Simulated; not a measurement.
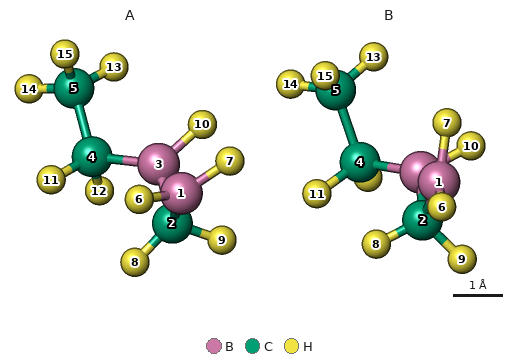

Two geometries of C3H10B2 (coarse preliminary run), drawn at one scale. One is the start of a relaxation, the other its converged end. The picture is a ball-and-stick view, seen from a free direction.

These are results of an electronic-structure code, RKS PBE-D4/def2-SVP, not measurements. Settings: force threshold 0.03 eV/Å; at most 200 steps.

**Which one is relaxed?**

Structure A is the relaxed one. The start comes from a force field. The energy falls by 0.573 eV in 14 accepted moves (16 points after the start). Largest force component: 3.8 eV/Å at the start, 0.024 eV/Å at the end. The line search rejected the trial steps at points 8, 15 of the run, counted from 0. The atom that moves furthest after the best rigid fit is H7 (1.20 Å). By element the largest moves are H 1.20 Å, C 0.41 Å, B 0.27 Å. Some distances before and after: C4–H11 1.185 → 1.113 Å, C4–H12 1.063 → 1.123 Å, C2–H8 1.067 → 1.107 Å, C5–H14 1.083 → 1.109 Å. Bond angles that change, for instance: B3–C4–H12 113.4° → 101.6°, B3–C2–H9 111.5° → 102.7°, B3–C4–C5 110.7° → 117.6°. Among other motions, groups turn about B1–C2 by about 75°, B3–C4 by about 35°. Cost: 22 s on 4 threads of Arm Neoverse V1, on a shared host.
